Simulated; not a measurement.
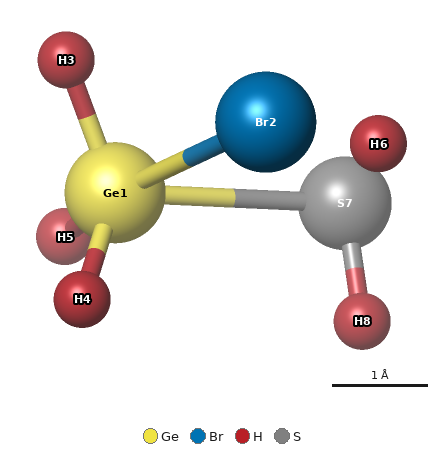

**Figure 1.** The starting structure (ball-and-stick view, seen at a tilt; atoms are numbered from 1 in the order of the input). Sticks mark near contacts. Bond lengths as drawn: Br–Ge 2.81 Å, Ge–H 1.50 to 1.54 Å, Ge–S 2.63 Å and H–S 1.33 Å.

Run report: GeH5SBr, geometry relaxation

The run: geometry relaxation of GeH5SBr. Method and program: RKS PBE-D4/def2-SVP.

The input holds or restrains some coordinates. It belongs to a series of runs on one base structure; here: pulled along the bonds that form and break, towards end B. Figures and captions count atoms from 1; the log counts them from 0 in places.

Input file:
```yaml
crystal:
  periodic: [false, false, false]
  atoms:
    - { symbol: Ge, position_ang: [-0.3679, -0.0013, -0.9363] }
    - { symbol: Br, position_ang: [1.987, 1.1525, 0.0717] }
    - { symbol: H, position_ang: [0.6062, -0.5887, -1.9165] }
    - { symbol: H, position_ang: [-0.7742, 1.4482, -0.9686] }
    - { symbol: H, position_ang: [-1.6794, -0.7766, -1.1394] }
    - { symbol: H, position_ang: [1.3001, -0.1465, 1.4132] }
    - { symbol: S, position_ang: [-0.2324, -1.0677, 1.4615] }
    - { symbol: H, position_ang: [-0.8394, -0.0199, 2.0144] }
basis:
  gaussian: { orbitals: def2-SVP }
hamiltonian:
  xc: pbe
  dispersion: d4
relax:
  f_tol: 0.15
  max_steps: 25
  restrain:
    - { distance: [0, 6], at: 2.25, k: 30.0 }
    - { distance: [5, 1], at: 1.51, k: 30.0 }
    - { distance: [0, 1], at: 3.7, k: 30.0 }
    - { distance: [5, 6], at: 2.66, k: 30.0 }
output:
  orbitals: {}
```

Run as:
```bash
dft run input.yaml --threads 2 --pin off --max-ram 3072MiB --backend cpu --events-out ev --progress --plain --runs-dir out
```

Log:
```
The last accepted step is kept in [file] (removed where the run ends without a failure and the disk answers)
Engine: dft, aarch64-unknown-linux-gnu
Functional definition: PBE
  parameter kappa = 0.804
  parameter beta = 0.06672455060314922
  exchange = pbe_x(kappa = kappa, mu = beta*pi^2/3)
  correlation = pbe_c(beta = beta)
1191 factors; their error is unknown
mean field evaluation 1: about -137436.4556 eV, gradient 2.5e1 eV
mean field evaluation 2: about -137435.5453 eV, gradient 3.2e1 eV
mean field evaluation 4: about -137437.5273 eV, gradient 3.8e0 eV
mean field evaluation 8: about -137437.5729 eV, gradient 4.6e-2 eV
mean field evaluation 16: about -137437.4703 eV, gradient 2.7e-5 eV
mean field -137437.47025307 eV, -5050.7338733369 hartree, gradient 2.7e-5 eV, S^2 0.000000; 0 other end points of the search recorded, 0 dependent functions left out
the calculation of the forces begins
reference -137437.47028689 eV, -5050.7338745798 hartree; 44, 44 occupied and 63, 63 virtual orbitals, 1191 factors
relax step   1: F+E_penalty+E_count = -137437.66504243 eV  Δ(F+E_penalty+E_count) = +0.000e0 eV  max|allowed force component| = 1.731e0 eV/Å  E_restraint = 28.87572501 eV  max|allowed force component, restraints' pulls added| = 2.640e1 eV/Å  Δτ_max = 0.0000 Å  (26 SCF iters, accepted)
  distance Ge 0 - S 6 = 2.6277 Å
  distance H 5 - Br 1 = 1.9897 Å
  distance Ge 0 - Br 1 = 2.8094 Å
  distance H 5 - S 6 = 1.7887 Å
these checks for a lower state are left out or cut short: starts, cluster_reference, orbital_swaps, neighbouring_geometries, increment
1191 factors; their error is unknown
mean field -137437.60670317 eV, -5050.7388877858 hartree, gradient 8.6e-5 eV, S^2 0.000000; 0 other end points of the search recorded, 0 dependent functions left out
the calculation of the forces begins
reference -137437.60673685 eV, -5050.7388890234 hartree; 44, 44 occupied and 63, 63 virtual orbitals, 1191 factors
relax step   2: F+E_penalty+E_count = -137437.79780247 eV  Δ(F+E_penalty+E_count) = -1.328e-1 eV  max|allowed force component| = 2.456e0 eV/Å  E_restraint = 13.02164977 eV  max|allowed force component, restraints' pulls added| = 1.794e1 eV/Å  Δτ_max = 0.1950 Å  (30 SCF iters, accepted)
  distance Ge 0 - S 6 = 2.5314 Å
  distance H 5 - Br 1 = 1.7907 Å
  distance Ge 0 - Br 1 = 3.0838 Å
  distance H 5 - S 6 = 2.0852 Å
these checks for a lower state are left out or cut short: starts, cluster_reference, orbital_swaps, neighbouring_geometries, increment
1191 factors; their error is unknown
mean field -137437.86463932 eV, -5050.7483667644 hartree, gradient 5.7e-5 eV, S^2 0.000000; 0 other end points of the search recorded, 0 dependent functions left out
the calculation of the forces begins
reference -137437.86467309 eV, -5050.7483680054 hartree; 44, 44 occupied and 63, 63 virtual orbitals, 1191 factors
relax step   3: F+E_penalty+E_count = -137438.05038822 eV  Δ(F+E_penalty+E_count) = -2.526e-1 eV  max|allowed force component| = 3.724e0 eV/Å  E_restraint = 3.94307123 eV  max|allowed force component, restraints' pulls added| = 8.864e0 eV/Å  Δτ_max = 0.1927 Å  (29 SCF iters, accepted)
  distance Ge 0 - S 6 = 2.4209 Å
  distance H 5 - Br 1 = 1.6078 Å
  distance Ge 0 - Br 1 = 3.3202 Å
  distance H 5 - S 6 = 2.3774 Å
these checks for a lower state are left out or cut short: starts, cluster_reference, orbital_swaps, neighbouring_geometries, increment
1191 factors; their error is unknown
mean field evaluation 32: about -137438.3341 eV, gradient 2.3e-1 eV
mean field -137438.33476480 eV, -5050.7656435571 hartree, gradient 1.5e-5 eV, S^2 0.000000; 0 other end points of the search recorded, 0 dependent functions left out
the calculation of the forces begins
reference -137438.33479940 eV, -5050.7656448287 hartree; 44, 44 occupied and 63, 63 virtual orbitals, 1191 factors
relax step   4: F+E_penalty+E_count = -137438.51387164 eV  Δ(F+E_penalty+E_count) = -4.635e-1 eV  max|allowed force component| = 2.258e0 eV/Å  E_restraint = 0.35109959 eV  max|allowed force component, restraints' pulls added| = 3.199e0 eV/Å  Δτ_max = 0.1904 Å  (27 SCF iters, accepted)
  distance Ge 0 - S 6 = 2.3029 Å
  distance H 5 - Br 1 = 1.4980 Å
  distance Ge 0 - Br 1 = 3.5712 Å
  distance H 5 - S 6 = 2.5977 Å
these checks for a lower state are left out or cut short: starts, cluster_reference, orbital_swaps, neighbouring_geometries, increment
1191 factors; their error is unknown
mean field -137438.68493594 eV, -5050.7785121091 hartree, gradient 2.0e-5 eV, S^2 0.000000; 0 other end points of the search recorded, 0 dependent functions left out
the calculation of the forces begins
reference -137438.68497066 eV, -5050.7785133850 hartree; 44, 44 occupied and 63, 63 virtual orbitals, 1191 factors
relax step   5: F+E_penalty+E_count = -137438.86128780 eV  Δ(F+E_penalty+E_count) = -3.474e-1 eV  max|allowed force component| = 4.770e-1 eV/Å  E_restraint = 0.01706517 eV  max|allowed force component, restraints' pulls added| = 4.524e-1 eV/Å  Δτ_max = 0.1946 Å  (26 SCF iters, accepted)
  distance Ge 0 - S 6 = 2.2638 Å
  distance H 5 - Br 1 = 1.4810 Å
  distance Ge 0 - Br 1 = 3.7004 Å
  distance H 5 - S 6 = 2.6498 Å
these checks for a lower state are left out or cut short: starts, cluster_reference, orbital_swaps, neighbouring_geometries, increment
1191 factors; their error is unknown
mean field -137438.73635496 eV, -5050.7804017233 hartree, gradient 2.1e-5 eV, S^2 0.000000; 0 other end points of the search recorded, 0 dependent functions left out
the calculation of the forces begins
reference -137438.73638935 eV, -5050.7804029873 hartree; 44, 44 occupied and 63, 63 virtual orbitals, 1191 factors
relax step   6: F+E_penalty+E_count = -137438.91213505 eV  Δ(F+E_penalty+E_count) = -5.085e-2 eV  max|allowed force component| = 5.048e-1 eV/Å  E_restraint = 0.01105844 eV  max|allowed force component, restraints' pulls added| = 1.741e-1 eV/Å  Δτ_max = 0.2000 Å  (25 SCF iters, accepted)
  distance Ge 0 - S 6 = 2.2598 Å
  distance H 5 - Br 1 = 1.4858 Å
  distance Ge 0 - Br 1 = 3.7037 Å
  distance H 5 - S 6 = 2.6534 Å
these checks for a lower state are left out or cut short: starts, cluster_reference, orbital_swaps, neighbouring_geometries, increment
1191 factors; their error is unknown
mean field -137438.75017655 eV, -5050.7809096573 hartree, gradient 1.2e-5 eV, S^2 0.000000; 0 other end points of the search recorded, 0 dependent functions left out
the calculation of the forces begins
reference -137438.75021114 eV, -5050.7809109287 hartree; 44, 44 occupied and 63, 63 virtual orbitals, 1191 factors
relax step   7: F+E_penalty+E_count = -137438.92594847 eV  Δ(F+E_penalty+E_count) = -1.381e-2 eV  max|allowed force component| = 5.187e-1 eV/Å  E_restraint = 0.01161832 eV  max|allowed force component, restraints' pulls added| = 8.551e-2 eV/Å  Δτ_max = 0.1745 Å  (26 SCF iters, accepted)
  distance Ge 0 - S 6 = 2.2568 Å
  distance H 5 - Br 1 = 1.4845 Å
  distance Ge 0 - Br 1 = 3.7052 Å
  distance H 5 - S 6 = 2.6528 Å
1191 factors; their error is unknown
mean field evaluation 64: about -137438.8535 eV, gradient 2.1e-1 eV
```

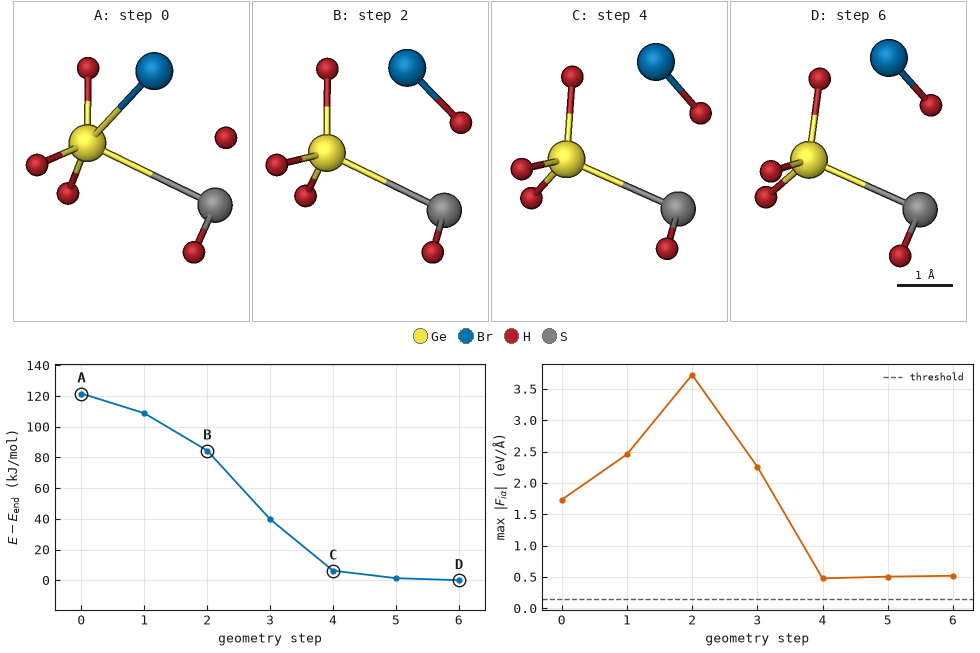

**Figure 2.** Frames of the restrained relaxation (ball-and-stick view, seen at a tilt) above the curves, on which the letters mark them (the first geometry is step 0 here and step 1 in the log).

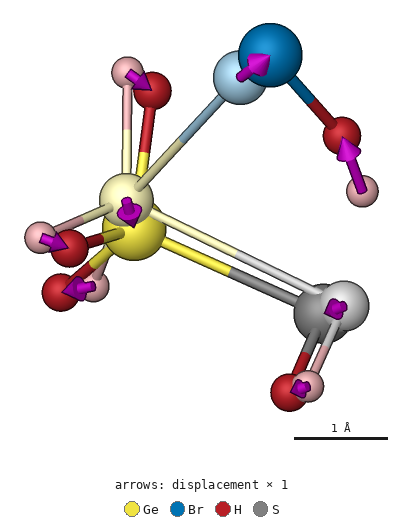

**Figure 3.** Start (faint) and end (solid) with the displacements as pink arrows, at true length (ball-and-stick view, seen at a tilt). The two geometries are laid on each other by the best rigid fit. The largest move after the best rigid fit is that of H6, 0.73 Å. By element the largest moves are H 0.73 Å, Br 0.60 Å, Ge 0.41 Å, S 0.30 Å. Among the contacts that change: Ge1–Br2 2.809 → 3.705 Å, Br2–H6 1.990 → 1.485 Å, Ge1–S7 2.628 → 2.257 Å, Ge1–H3 1.502 → 1.545 Å. New bonds form: Br2–H6 (1.99 → 1.48 Å). Among the angles that change: H5–Ge1–S7 87.7° → 108.7°, H3–Ge1–H4 122.5° → 112.2°, H3–Ge1–S7 113.8° → 106.8°. After 6 geometry steps the energy has fallen by 121.7 kJ/mol. The largest force component goes from 1.7 to 0.52 eV/Å. (Atoms are counted from 1 in the order of the input.)

```
mean field -137438.75017655 eV, -5050.7809096573 hartree, gradient 1.2e-5 eV, S^2 0.000000; 1 other end points of the search recorded, 0 dependent functions left out
the calculation of the forces begins
reference -137438.75021114 eV, -5050.7809109287 hartree; 44, 44 occupied and 63, 63 virtual orbitals, 1191 factors
Total energy: -137438.92598306 eV, -5050.7873704275 hartree
Atom 0 at    -0.661338    -0.236424    -0.804314 Å, force    -0.119533     0.028344    -0.240559 eV/Å
Atom 1 at     2.475092     1.351088     0.366597 Å, force    -0.195922    -0.518742     0.390229 eV/Å
Atom 2 at     0.574402    -0.701394    -1.606103 Å, force    -0.009184    -0.010751     0.013476 eV/Å
Atom 3 at    -0.724819     1.301153    -0.669987 Å, force     0.004090    -0.004515    -0.003382 eV/Å
Atom 4 at    -1.958840    -0.776818    -1.459091 Å, force    -0.023898    -0.006165    -0.016669 eV/Å
Atom 5 at     1.805338     0.223652     1.062386 Å, force     0.134924     0.482391    -0.324555 eV/Å
Atom 6 at    -0.471223    -1.123463     1.262160 Å, force     0.262686    -0.027936     0.095945 eV/Å
Atom 7 at    -1.038611    -0.037794     1.848352 Å, force    -0.053162     0.057374     0.085515 eV/Å
Dipole moment:    -0.293192     0.029786    -0.044570 e Å
```

Trajectory as extended XYZ (Å, eV, eV/Å), 7 frames, from step=1 to step=7:
```
8
Properties=species:S:1:pos:R:3:forces:R:3 step=1 energy=-137437.66504
Ge   -0.3679   -0.0013   -0.9363   -0.3804  -0.5325   0.8814
Br    1.9870    1.1525    0.0717    0.1192  -0.5994   1.1507
H     0.6062   -0.5887   -1.9165    0.4927  -0.2680  -0.4325
H    -0.7742    1.4482   -0.9686   -0.1294   0.6558  -0.0273
H    -1.6794   -0.7766   -1.1394   -0.4621  -0.3456   0.0261
H     1.3001   -0.1465    1.4132   -0.9649   0.0668  -0.9295
S    -0.2324   -1.0677    1.4615    1.7313   0.2914  -1.0046
H    -0.8394   -0.0199    2.0144   -0.4064   0.7316   0.3356
8
Properties=species:S:1:pos:R:3:forces:R:3 step=2 energy=-137437.79780
Ge   -0.4833   -0.0867   -0.9242    1.7960   0.9167   1.0551
Br    2.1032    1.1678    0.1920   -0.2501  -1.1738   1.6366
H     0.6033   -0.5894   -1.9142   -0.0628   0.0007   0.3255
H    -0.7749    1.4442   -0.9680    0.1186  -0.2778   0.1672
H    -1.7012   -0.7902   -1.1420   -2.4556  -1.3721  -0.6471
H     1.4391   -0.0246    1.3512    0.0683   1.0119  -1.5555
S    -0.3446   -1.1041    1.3896    0.9868   0.5458  -1.0622
H    -0.8414   -0.0170    2.0156   -0.2012   0.3486   0.0804
8
Properties=species:S:1:pos:R:3:forces:R:3 step=3 energy=-137438.05039
Ge   -0.5754   -0.1572   -0.9030    3.5006   2.1208   0.9961
Br    2.2141    1.1823    0.3004   -0.3815  -1.1417   1.4198
H     0.5970   -0.5867   -1.9015   -0.5166   0.0702   0.7319
H    -0.7707    1.4317   -0.9632    0.1069  -0.8538   0.2556
H    -1.7507   -0.8162   -1.1579   -3.7239  -1.9639  -1.2281
H     1.5812    0.0962    1.3030    0.4498   1.1263  -1.3736
S    -0.4540   -1.1325    1.3094    0.5383   0.7661  -0.5234
H    -0.8416   -0.0174    2.0128    0.0264  -0.1240  -0.2782
8
Properties=species:S:1:pos:R:3:forces:R:3 step=4 energy=-137438.51387
Ge   -0.6444   -0.2029   -0.8817    2.2580   1.6371   0.2121
Br    2.3646    1.2221    0.4100   -0.2137  -0.5323   0.6370
H     0.5684   -0.5853   -1.8609   -0.5725  -0.0148   0.7228
H    -0.7687    1.3904   -0.9476   -0.0193  -0.7877   0.2753
H    -1.8620   -0.8662   -1.2169   -2.2194  -1.0519  -1.0853
H     1.7075    0.1947    1.2799    0.2255   0.4993  -0.6317
S    -0.5264   -1.1299    1.2231    0.4454   0.5276   0.3537
H    -0.8388   -0.0229    1.9941    0.0960  -0.2773  -0.4839
8
Properties=species:S:1:pos:R:3:forces:R:3 step=5 energy=-137438.86129
Ge   -0.6882   -0.2140   -0.8532    0.3801   0.2113  -0.2509
Br    2.4476    1.2599    0.4460   -0.1707  -0.3960   0.4536
H     0.5277   -0.6273   -1.7394   -0.1338  -0.0341   0.2314
H    -0.8028    1.3353   -0.8592   -0.0310  -0.1426   0.2013
H    -1.9556   -0.8620   -1.3875   -0.4524  -0.1337  -0.3130
H     1.7874    0.2283    1.2786    0.1370   0.3561  -0.4770
S    -0.4879   -1.1280    1.2082    0.2432   0.3776   0.3908
H    -0.8282    0.0078    1.9065    0.0275  -0.2386  -0.2362
8
Properties=species:S:1:pos:R:3:forces:R:3 step=6 energy=-137438.91213
Ge   -0.6722   -0.2424   -0.8194    0.0630   0.2127  -0.2041
Br    2.4597    1.3247    0.3857   -0.2605  -0.5048   0.4206
H     0.5792   -0.6814   -1.6223   -0.0618  -0.0207   0.0802
H    -0.7380    1.3025   -0.6989   -0.0225  -0.1122   0.0295
H    -1.9447   -0.7961   -1.4863   -0.1659  -0.0549  -0.0884
H     1.7242    0.2423    1.0894    0.2181   0.4315  -0.3632
S    -0.5306   -1.1476    1.2463    0.2620   0.1225   0.2324
H    -0.8777   -0.0020    1.9055   -0.0325  -0.0740  -0.1070
8
Properties=species:S:1:pos:R:3:forces:R:3 step=7 energy=-137438.92595
Ge   -0.6613   -0.2364   -0.8043   -0.1195   0.0283  -0.2406
Br    2.4751    1.3511    0.3666   -0.1959  -0.5187   0.3902
H     0.5744   -0.7014   -1.6061   -0.0092  -0.0108   0.0135
H    -0.7248    1.3012   -0.6700    0.0041  -0.0045  -0.0034
H    -1.9588   -0.7768   -1.4591   -0.0239  -0.0062  -0.0167
H     1.8053    0.2237    1.0624    0.1349   0.4824  -0.3246
S    -0.4712   -1.1235    1.2622    0.2627  -0.0279   0.0959
H    -1.0386   -0.0378    1.8484   -0.0532   0.0574   0.0855
```

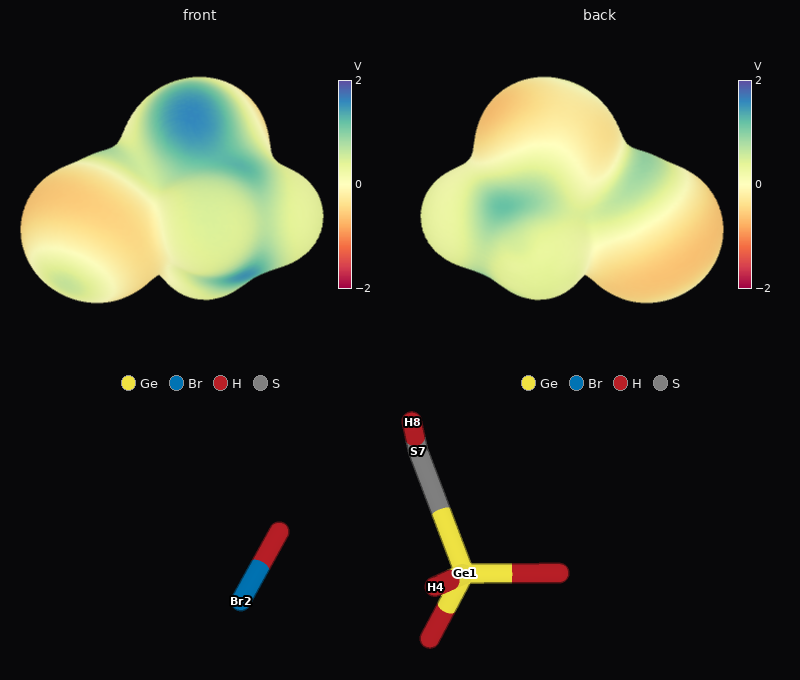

**Figure 4.** The molecular electrostatic potential painted on the density surface at 0.002 e/bohr³, seen face on and from behind; the colour scale runs from red (negative) to blue (positive). The bare structure is drawn below in the same view.

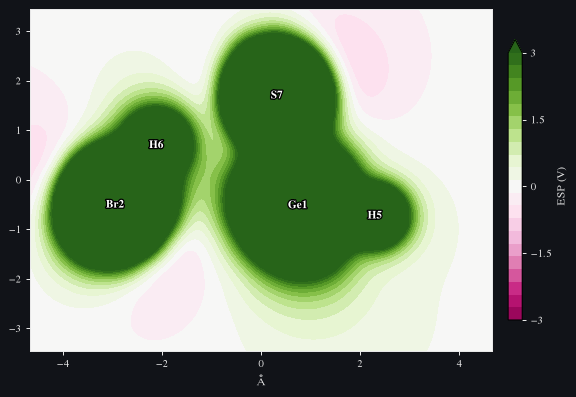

**Figure 5.** Electrostatic potential on the plane of atoms H5, Ge1 and S7. Atoms in the plane: Ge, Br, H and S.

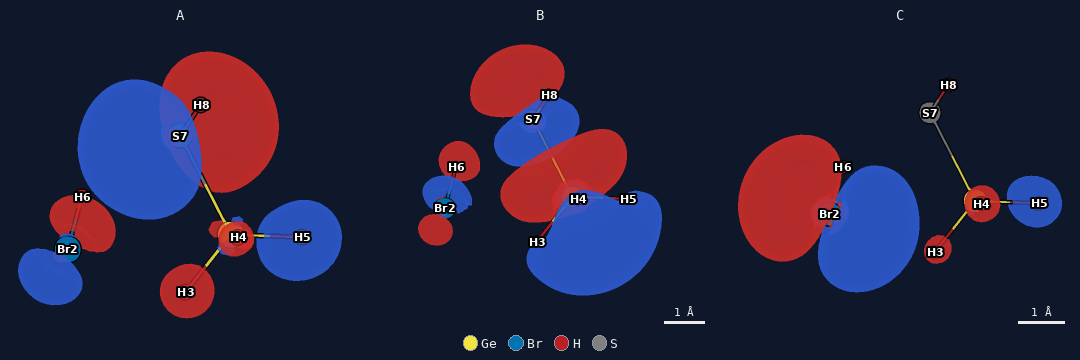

**Figure 6.** Three frontier orbitals at ±0.08 Å⁻³ᐟ² (red and blue are the two phases). C is the HOMO−1 (−6.88 eV). A is the HOMO (−6.34 eV). B is the LUMO (−0.93 eV). By Hirshfeld shares it lies mainly on Ge1 (45 %) and S7 (35 %). The HOMO–LUMO gap is 5.41 eV between the orbital energies.

Summary:

```json
{"quantity": "outcome", "value": "converged under the restraints of the input"}
{"quantity": "total energy", "value": "−137438.9260 eV"}
{"quantity": "mean-field energy", "value": "−137438.7502 eV"}
{"quantity": "largest force (length of the vector) at the end, held atoms and coordinates included", "value": "0.678 eV/Å"}
{"quantity": "hardware", "value": "2 threads of Arm Neoverse V1, 24 GiB of memory available, shared host"}
{"quantity": "wall time", "value": "15 s (CPU time 29 s)"}
{"quantity": "peak memory", "value": "0.15 GiB"}
```
